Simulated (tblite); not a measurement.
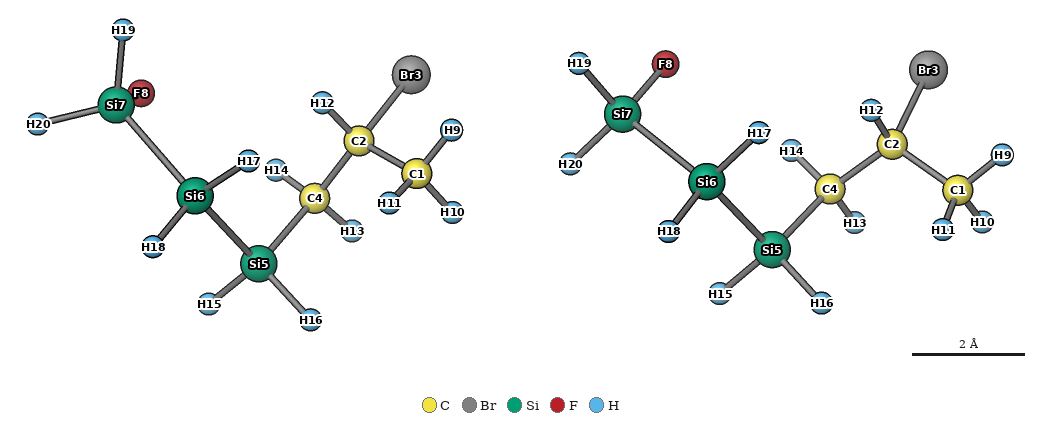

Two geometries of C3H12BrFSi3, drawn at one scale. One is the start of a relaxation, the other its converged end. A ball-and-stick model, seen at a tilt.

Level of theory: tblite, GFN2-xTB geometry optimisation, gas phase. 

Which geometry has the lower energy?

The left one is the relaxed one. The largest move after the best rigid fit is that of H19, 1.30 Å. By element the largest moves are H 1.30 Å, C 0.58 Å, F 0.56 Å, Si 0.41 Å, Br 0.19 Å. Among the contacts that change: C4–Si5 1.855 → 1.916 Å, Si5–Si6 2.295 → 2.327 Å, Si7–H19 1.492 → 1.459 Å, C2–C4 1.534 → 1.508 Å. Among the angles between lasting bonds that change: Si5–Si6–Si7 105.0° → 115.4°, Si6–Si7–H19 110.9° → 117.9°, Si6–Si7–H20 111.0° → 117.1°. Among other motions, groups turn about Si6–Si7 by about 40°. Over 139 geometry steps the energy falls by 0.281 eV. Cost: 2.8 s on 1 thread of Arm Neoverse N1 (shared host).
